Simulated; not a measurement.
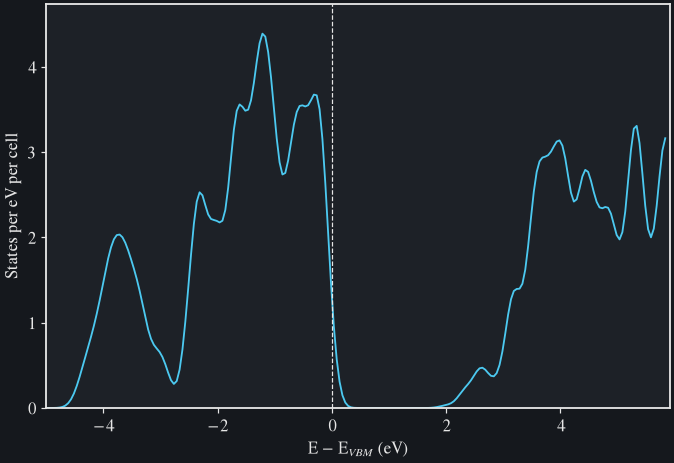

Density of states. Energies are counted from the top of the valence band. The curve is built from the levels of the k mesh with Gaussians 0.3 eV wide, which also blur the band edges.

Calculation on NaHgH$_{3}$, space group R-3, 10 atoms in the cell, NaNbO3-148 type type; a = 6.33 Å, b = 6.33 Å, c = 6.33 Å, α = 51.62°, β = 51.62°, γ = 51.62°.

Method: DFT, r2SCAN+rVV10, plane waves, PAW, no spin polarisation, 6×6×6 k mesh, 500 eV cutoff.

Metal or insulator, going by the density of states?

Answer. There is a gap; over the k points computed it is 2.02 eV (indirect; the smallest direct gap is 2.52 eV).

Spin-orbit coupling is left out, which matters for Hg.

Time and hardware: the r2SCAN+rVV10 single point behind this (10 atoms in its input) took 16 s of wall time on 4 threads of Arm Neoverse V1, with a peak memory of 1.3 GiB. The host was shared, and the program was a development build.
